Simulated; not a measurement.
# KF (Carobbiite, Fm-3m): thermal expansion under pressure, part 2 of 4

Wanted: expansion, heat capacity and stiffness of KF (Carobbiite) along isobars.

DFT RPBE, scalar-relativistic, plane waves, PAW.

So far. Step 2 (A first coarse run): The start is under 4.1 GPa at this level and looks like an insulator or semiconductor on this mesh.

## 5. Tight relaxation

The thresholds are tightened for a last relaxation ahead of the phonons, and where mesh or smearing change with them the cell follows.

input.yaml

```yaml
crystal:
  lattice:
    - [0.0, 2.7907747822, 2.7907747822]
    - [2.7907747822, 0.0, 2.7907747822]
    - [2.7907747822, 2.7907747822, 0.0]
  atoms:
    - { symbol: K, position: [0.0, 0.0, 0.0] }
    - { symbol: F, position: [0.5, 0.5, 0.5] }
kpoints:
  mp_grid: { grid: [8, 8, 8] }
hamiltonian:
  xc: rpbe
scf:
  occupations: { method: fixed }
output:
  forces: true
  stress: true
  eigenvalues: true
relax:
  adjacent_minimum: "off"
  f_tol: 0.001
  max_steps: 60
  cell: { stress_tol: 0.01 }
```

Command:

```
dft run input.yaml --threads 4 --pin off --max-ram 8192MiB --backend cpu --events-out ev --progress --plain --runs-dir out
```

Numbers of over 12 decimals in the logs are rounded to 6 here.

The log of the run:

```text
[...]
Crystal: 2 atoms, lattice volume = 43.471 Å³
Basis set: ecut = 420 eV, 869 PW (Γ), exchange–correlation on 54×54×54 points (8 copies of the dense FFT grid, shifted against one another)
Bands: 12, of which v1, the nominal top of the filled ones, is band 8 counted from 1 (7 counted from 0)
Symmetry: 48 space group operations
[...]
k-points: 29 of 512
[...]
k-point 28: bands = [... 4 lower, -9.2032, 0.5474, 0.6743, 0.6743, 10.3362, 10.3362, 11.4274, 13.3381]
--- Relaxed structure (2 steps of the walk, 2 accepted, 1 SCFs on fresh bases) ---
[...]
cell:  # Å, volume = 43.5241 Å³
    - [0, 2.791900, 2.791900]
    - [2.791900, 0, 2.791900]
    - [2.791900, 2.791900, 0]
  atoms:
    - { symbol: K, position: [0, 0, 0] }
    - { symbol: F, position: [0.5, 0.5, 0.5] }
[key lines of the parts left out:]
SCF converged after 7 iterations
Free energy (F): -2355.145744 eV
Fermi energy:    0.852067 eV
P = ⅓ Tr σ = 0.0015 GPa (0.015 kbar)
```

It took 1 s on 4 threads of Arm Neoverse V2, shared host; peak memory 0.29 GiB; 3.2 s of CPU time.

Little changed from the start: no atom moved by 0.005 Å and no cell edge by 0.1 %.

This step gave:

* pressure: 0.001521 GPa
* gap on the k-mesh: 5.841 eV
* volume per atom: 21.76 Å³

The residual pressure is 0.0015 GPa, small enough for phonons.

## 6. Relaxation under pressure, pressure 2 GPa

The study at pressure needs a start near its own equilibrium, so the cell is first relaxed to that pressure.

input.yaml, the sections that differ from step 5:

```yaml
crystal:
  lattice:
    - [0.0, 2.7918995308, 2.7918995308]
    - [2.7918995308, 0.0, 2.7918995308]
    - [2.7918995308, 2.7918995308, 0.0]
  atoms:
    - { symbol: K, position: [0.0, 0.0, 0.0] }
    - { symbol: F, position: [0.5, 0.5, 0.5] }
relax:
  adjacent_minimum: "off"
  f_tol: 0.001
  max_steps: 60
  cell: { stress_tol: 0.05, p_target: 2.0 }
# kpoints, hamiltonian, scf, output: as in step 5
```

The log of the run:

```text
[...]
Crystal: 2 atoms, lattice volume = 43.524 Å³
Basis set: ecut = 420 eV, 869 PW (Γ), exchange–correlation on 54×54×54 points (8 copies of the dense FFT grid, shifted against one another)
Bands: 12, of which v1, the nominal top of the filled ones, is band 8 counted from 1 (7 counted from 0)
Symmetry: 48 space group operations
[...]
k-points: 29 of 512
[...]
k-point 28: bands = [... 4 lower, -8.4967, 0.9519, 1.1323, 1.1323, 11.0572, 11.0572, 12.2709, 14.3040]
--- Relaxed structure (4 steps of the walk, 4 accepted, 2 SCFs on fresh bases) ---
[...]
cell:  # Å, volume = 40.4344 Å³
    - [0, 2.724209, 2.724209]
    - [2.724209, 0, 2.724209]
    - [2.724209, 2.724209, 0]
  atoms:
    - { symbol: K, position: [0, 0, 0] }
    - { symbol: F, position: [0.500000, 0.5, 0.500000] }
[key lines of the parts left out:]
SCF converged after 6 iterations
Free energy (F): -2355.127905 eV
Fermi energy:    1.302495 eV
P = ⅓ Tr σ = 1.9869 GPa (19.869 kbar)
```

Wall time 1.9 s (4 threads); peak memory 0.29 GiB.

Relaxation path:

```
step  energy less that of the first step (eV)  largest force component (eV/Å)  pressure (GPa)  volume (Å³)
   1                                   0.0000                          0.0000            0.00        43.52
   2                                   0.0213                          0.0000            2.56        39.97
   3                                   0.0122                          0.0000            1.96        40.69
  4*                                   0.0148                          0.0000            1.79        40.69
   5                                   0.0175                          0.0000            2.00        40.43
  6*                                   0.0178                          0.0000            1.99        40.43
```

Relaxation steps marked * repeat the geometry before them on a plane-wave basis chosen anew for their cell, so energy and pressure can jump there.

Forces are held to the 48 operations that the run works with; a distortion that breaks them can't arise in this run.

```
conventional cell, symmetrised  before  after  change
                         a (Å)   5.584  5.448  -2.4 %
                         b (Å)   5.584  5.448  -2.4 %
                         c (Å)   5.584  5.448  -2.4 %
              volume (Å³/atom)   21.76  20.22  -7.1 %
```

The relaxed structure:

```
K F
1.0
     0.00000    2.72421    2.72421
     2.72421    0.00000    2.72421
     2.72421    2.72421    0.00000
K F
1 1
Direct
  0.00000 0.00000 0.00000
  0.50000 0.50000 0.50000
```

Numbers from this step:

| Quantity | Value |
| --- | --- |
| pressure | 1.987 GPa |
| gap on the k-mesh | 6.206 eV |
| volume per atom | 20.22 Å³ |

## 7. Phonons on strained cells, pressure 2 GPa

The study relaxes the crystal at several strains, solves the phonons on some of them and minimises the free energy at each temperature (static energy, vibrations, the electrons in a metal, and PV under a set pressure); the q-mesh sets how far the force constants reach.

input.yaml

```yaml
crystal:
  lattice:
    - [0.0, 2.7242093751, 2.7242093751]
    - [2.7242093751, 0.0, 2.7242093751]
    - [2.7242093751, 2.7242093751, 0.0]
  atoms:
    - { symbol: K, position: [0.0, 0.0, 0.0] }
    - { symbol: F, position: [0.5, 0.5, 0.5] }
kpoints:
  mp_grid: { grid: [8, 8, 8] }
hamiltonian:
  xc: rpbe
scf:
  occupations: { method: fixed }
output:
  eigenvalues: true
phonons:
  method: dfpt
  qmesh: [4, 4, 4]
  temperatures: { t_max: 800.0, t_step: 50 }
  thermal_expansion: { pressure: 2.0 }
```

The log of the run:

```text
[...]
Crystal: 2 atoms, lattice volume = 40.434 Å³
Basis set: ecut = 487.2 eV, 965 PW (Γ), exchange–correlation on 60×60×60 points (8 copies of the dense FFT grid, shifted against one another)
Bands: 12, of which v1, the nominal top of the filled ones, is band 8 counted from 1 (7 counted from 0)
Symmetry: 48 space group operations
[...]
k-points: 29 of 512
[...]
SCF iter   1: F=—  HF=-2355.133530 eV  |F-HF|=—  |Δ(HF+E_count)|=         —  Δρ=5.71e-3  dr2=1.16e-2  ethr=1.77e-3  ⟨swp⟩=4.2  Hψ=1884  notcnv=0  defer=46
[...]
SCF iter   7: F=-2355.131360 eV  HF=-2355.131360 eV  |F-HF|=3.18e-11  |Δ(HF+E_count)|=   3.10e-9  Δρ=1.22e-7  dr2=2.26e-12  ethr=1.00e-12  ⟨swp⟩=5.2  Hψ=2240  notcnv=0
SCF 1 converged in 7 iterations: F = -2355.131360 eV  dr2 = 2.26e-12
[...]
relax step   1: F+E_penalty+E_count = -2355.13135963 eV  Δ(F+E_penalty+E_count) = +0.000e0 eV  max|allowed force component| = 2.156e-29 eV/Å  Δτ_max = 0.0000 Å  (7 SCF iters, accepted)
SCF converged after 7 iterations
Free energy (F): -2355.131360 eV
[...]
Internal energy: -2355.131360 eV  (E = F + TS)
E sigma→0 (E₀):  -2355.131360 eV
Fermi energy:    1.301930 eV
[...]
--- Stress (GPa, compression-positive) ---
        1.989865       0.000000      -0.000000
        0.000000       1.989865       0.000000
        0.000000      -0.000000       1.989865
  P = ⅓ Tr σ = 1.9899 GPa (19.899 kbar)
--- Band table (eV; the first three rows and the last of 29) ---
  k-point 0: bands = [... 4 lower, -8.4212, 1.3019, 1.3019, 1.3019, 7.5084, 11.9122, 11.9122, 11.9122]
  k-point 1: bands = [... 4 lower, -8.4259, 1.1813, 1.2576, 1.2576, 7.9124, 11.6996, 12.1000, 12.1000]
  k-point 2: bands = [... 4 lower, -8.4372, 0.9224, 1.1525, 1.1525, 8.9373, 11.3904, 12.5571, 12.5571]
  k-point 28: bands = [... 4 lower, -8.4965, 0.9521, 1.1325, 1.1325, 11.0573, 11.0573, 12.2709, 14.3040]
── thermal expansion: 3 new cells, 3 in all ──
thermal expansion: relaxation of cell 2
thermal expansion: relaxation of cell 3
── thermal expansion: 2 new cells, 5 in all ──
thermal expansion: relaxation of cell 4
thermal expansion: lower-state search of cell 4
thermal expansion: phonons of cell 4
thermal expansion: relaxation of cell 5
thermal expansion: phonons of cell 5
── thermal expansion: 8 new cells, 13 in all ──
thermal expansion: relaxation of cell 6
thermal expansion: relaxation of cell 7
thermal expansion: relaxation of cell 8
thermal expansion: relaxation of cell 9
thermal expansion: relaxation of cell 10
thermal expansion: relaxation of cell 11
thermal expansion: relaxation of cell 12
thermal expansion: relaxation of cell 13
thermal expansion: phonons of cell 6
thermal expansion: phonons of cell 7
thermal expansion: phonons of cell 8
thermal expansion: phonons of cell 9
thermal expansion: phonons of cell 10
--- Relaxed structure (1 steps of the walk, 1 accepted, 0 SCFs on fresh bases) ---
  F+E_penalty+E_count = -2355.13135963 eV   max|allowed force component| = 2.156e-29 eV/Å
  atoms:
    - { symbol: K, position: [0.0, 0.0, 0.0] }
    - { symbol: F, position: [0.5, 0.5, 0.5] }
--- Thermal expansion: 13 cells in 3 rounds, 2 GPa ---
  no lower state was reached at cell 4
  without vibrations: a 3.85219, b 3.85219, c 3.85219 Å, V 40.4210 Å³, B 31.61 GPa
  at 0 K: a 3.86651, b 3.86651, c 3.86651 Å, V 40.8734 Å³, B 30.72 GPa
  zero-point expansion: a +0.372, b +0.372, c +0.372, V +1.119 %
      T/K        a/Å        b/Å        c/Å       V/Å³ | expansion of a, b, c, V (1e-6/K)   | that of V in the mean from 25 °C | C_P, C_V (J/mol K of the cell) | B_T, B_S (GPa)
     0.00    3.86651    3.86651    3.86651    40.8734 |    0.00    0.00    0.00    0.00 |   71.35 |     0.000     0.000 |    30.72    30.72
   100.00    3.87018    3.87018    3.87018    40.9901 |   22.58   22.58   22.58   67.73 |   93.25 |    34.356    34.016 |    30.02    30.32
   200.00    3.88118    3.88118    3.88118    41.3406 |   32.21   32.21   32.21   96.64 |  102.76 |    46.357    45.029 |    28.55    29.39
   298.15    3.89432    3.89432    3.89432    41.7618 |   36.38   36.38   36.38  109.13 |       - |    50.074    47.664 |    26.99    28.36
   350.00    3.90186    3.90186    3.90186    42.0048 |   38.22   38.22   38.22  114.67 |  112.24 |    51.326    48.284 |    26.13    27.78
   450.00    3.91751    3.91751    3.91751    42.5122 |   41.90   41.90   41.90  125.69 |  118.34 |    53.378    48.941 |    24.38    26.59
   550.00    3.93478    3.93478    3.93478    43.0770 |   46.25   46.25   46.25  138.75 |  125.05 |    55.446    49.275 |    22.47    25.28
   650.00    3.95409    3.95409    3.95409    43.7144 |   51.96   51.96   51.96  155.89 |  132.89 |    57.926    49.466 |    20.34    23.82
   750.00    3.97621    3.97621    3.97621    44.4523 |   60.22   60.22   60.22  180.65 |  142.58 |    61.320    49.586 |    17.91    22.15
   800.00    3.98876    3.98876    3.98876    44.8744 |   66.04   66.04   66.04  198.11 |  148.52 |    63.655    49.629 |    16.53    21.20
  the static fit leaves 0.001 meV an atom of the energies and, of the stresses, 0.000 GPa of each cell's largest along a strain (root mean squares over the cells), whose Pulay part it has at -0.003 GPa
  vibrations' free energy: its fit leaves 0.0003 meV an atom at the most
  the electrons' free energy at temperature is not in it: every band gap is over 0.83 eV
  free energies summed between the sampled wave vectors
  estimated error of the fitted expansion in any direction: up to 1.378e-6/K, at 800 K (an estimate, not a bound: it was exceeded on models of known expansion)
  by sums over the sampled wave vectors an expansion of the volume parts by up to 0.91e-6/K
  by a static energy of one degree less an expansion of the volume parts by up to 0.81e-6/K
  band gaps on the cells' k-points are 5.510 to 6.363 eV
```

Run time: 10 min. Hardware: 4 threads; peak memory 1 GiB; 40 min of CPU time.

This step gave:

| Item | Value |
| --- | --- |
| pressure | 1.990 GPa |
| volume expansion coefficient at 298 K | 109.1 1e-6/K |
| C_P at 298 K | 25.04 J/mol-atom/K |
| entropy at 298 K | 35.71 J/mol-atom/K |
| isothermal bulk modulus at 298 K | 26.99 GPa |
| Grüneisen parameter at 298 K | 1.554 |
| volume at 298 K | 20.88 Å³/atom |
| principal linear expansion coefficients at 298 K | 36.38, 36.38, 36.38 1e-6/K |

Strained cells of the study; zero-point energy where phonons were solved; the pressures are stresses at a fixed cutoff and can carry an offset from the finite basis. Expansion cells, by row:

```
cell  |a| (Å)  |b| (Å)  |c| (Å)  V (Å³/atom)  E - E_lowest (meV/atom)  pressure, compression positive (GPa)  gap (eV)  zero-point energy (meV/atom)
   1    3.853    3.853    3.853        20.22                    8.972                                 1.986     6.206                             -
   2    3.883    3.883    3.883        20.71                    4.016                                  1.27     6.085                             -
   3    3.822    3.822    3.822        19.74                    16.06                                 2.781     6.331                             -
   4    3.852    3.852    3.852        20.22                    8.998                                 1.989     6.207                         28.65
   5    3.872    3.872    3.872        20.52                    5.648                                 1.532     6.131                         27.99
   6    3.884    3.884    3.884        20.71                    3.978                                 1.263     6.084                         27.59
   7    3.915    3.915    3.915        21.22                    1.021                                  0.61     5.963                         26.54
   8    3.947    3.947    3.947        21.74                        0                                 0.025     5.846                         25.52
   9    3.979    3.979    3.979        22.27                      0.8                                -0.499     5.731                          24.5
  10    4.011    4.011    4.011        22.82                     3.31                                -0.967     5.618                          23.5
  11    3.814    3.814    3.814        19.62                    18.24                                 2.998     6.363                             -
  12    3.833    3.833    3.833        19.91                    13.18                                 2.477     6.285                             -
  13    4.043    4.043    4.043        23.37                    7.357                                -1.378      5.51                             -
```

Quasi-harmonic; a, b, c are the run's own cell vectors. Expansion, by row:

```
T (K)  a (Å)  b (Å)  c (Å)  alpha (deg)  beta (deg)  gamma (deg)  cell volume (Å³/cell)  alpha_a (1e-6/K)  alpha_b (1e-6/K)  alpha_c (1e-6/K)  alpha_V (1e-6/K)  C_P (J/mol-atom/K)  C_V (J/mol-atom/K)  S (J/mol-atom/K)  B_T (GPa)  B_S (GPa)  Grueneisen  extrapolation  fit error (1e-6/K)
    0  3.867  3.867  3.867           60          60           60                  40.87                 0                 0                 0                 0                   0                   0                 0      30.72      30.72           -              0                   0
   50  3.867  3.867  3.867           60          60           60                  40.89              8.85              8.85              8.85             26.54               7.569               7.556             3.178       30.6      30.65       1.323              0                0.02
  100   3.87   3.87   3.87           60          60           60                  40.99             22.58             22.58             22.58             67.73               17.18               17.01             11.81      30.02      30.32       1.476              0                0.04
  150  3.875  3.875  3.875           60          60           60                  41.15             28.84             28.84             28.84             86.52               21.24               20.84             19.66      29.31      29.88       1.508              0                0.04
  200  3.881  3.881  3.881           60          60           60                  41.34             32.21             32.21             32.21             96.64               23.18               22.52             26.06      28.55      29.39       1.525              0                0.02
  250  3.888  3.888  3.888           60          60           60                  41.55             34.53             34.53             34.53             103.6                24.3               23.36             31.36      27.77      28.88        1.54              0                0.06
298.1  3.894  3.894  3.894           60          60           60                  41.76             36.38             36.38             36.38             109.1               25.04               23.83             35.71      26.99      28.36       1.554              0                0.08
  300  3.895  3.895  3.895           60          60           60                  41.77             36.44             36.44             36.44             109.3               25.06               23.85             35.86      26.96      28.34       1.555              0                0.08
  350  3.902  3.902  3.902           60          60           60                     42             38.22             38.22             38.22             114.7               25.66               24.14             39.77      26.13      27.78        1.57              0                0.09
  400  3.909  3.909  3.909           60          60           60                  42.25             40.01             40.01             40.01               120               26.19               24.34             43.23      25.27      27.19       1.586              0                0.07
  450  3.918  3.918  3.918           60          60           60                  42.51              41.9              41.9              41.9             125.7               26.69               24.47             46.35      24.38      26.59       1.603              0                0.07
  500  3.926  3.926  3.926           60          60           60                  42.79             43.95             43.95             43.95             131.8               27.19               24.57             49.19      23.44      25.95       1.621              0                 0.1
  550  3.935  3.935  3.935           60          60           60                  43.08             46.25             46.25             46.25             138.8               27.72               24.64              51.8      22.47      25.28       1.641              0                 0.1
  600  3.944  3.944  3.944           60          60           60                  43.39             48.88             48.88             48.88             146.7                28.3               24.69             54.24      21.44      24.57       1.663              0                0.12
  650  3.954  3.954  3.954           60          60           60                  43.71             51.96             51.96             51.96             155.9               28.96               24.73             56.53      20.34      23.82       1.688              0                0.35
  700  3.965  3.965  3.965           60          60           60                  44.07             55.66             55.66             55.66               167               29.73               24.77              58.7      19.17      23.02       1.715              0                0.57
  750  3.976  3.976  3.976           60          60           60                  44.45             60.22             60.22             60.22             180.7               30.66               24.79             60.79      17.91      22.15       1.747              0                0.29
  800  3.989  3.989  3.989           60          60           60                  44.87             66.04             66.04             66.04             198.1               31.83               24.82              62.8      16.53       21.2       1.783              0                1.38
```

The expansion coefficient by temperature; values in 1e-6/K:

```
temperature (K)  volume  principal 1
              0       0            0
             50    26.5         8.85
            100    67.7         22.6
            150    86.5         28.8
            200    96.6         32.2
            250     104         34.5
            298     109         36.4
            300     109         36.4
            350     115         38.2
            400     120         40.0
            450     126         41.9
            500     132         44.0
            550     139         46.2
            600     147         48.9
            650     156         52.0
            700     167         55.7
            750     181         60.2
            800     198         66.0
```

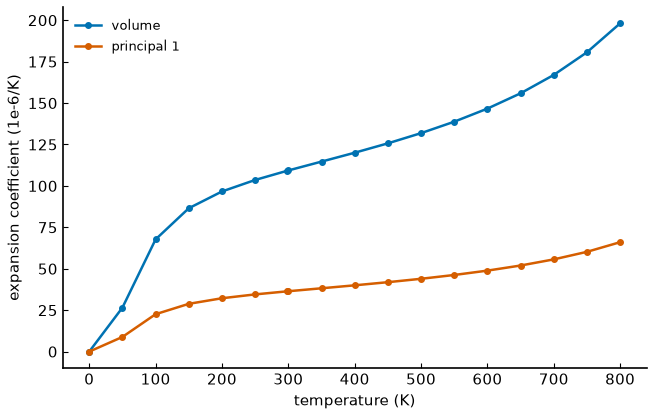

Expansion coefficient against temperature.

At 298 K the volume expansion is 109 × 10⁻⁶/K and B_T is 27.0 GPa. The program raised the cutoff to 487.2 eV by itself: with no cutoff typed, the study takes about 1.16 times the default for its relaxations and scales it with the volume for the phonons.

(Continued in part 3 of 4.)

[Logs are printed without paths, hosts, clocks, repeated set-up lines and the standing remarks that a program may print on its own settings, such as how far it seeks lower states.]

[Hosts, paths, dates, database ids (printed as entryN), source tags and the programs' standing remarks are cut or masked in the printed files.]

[A step with changed settings may run another functional than the one named; its input shows which.]
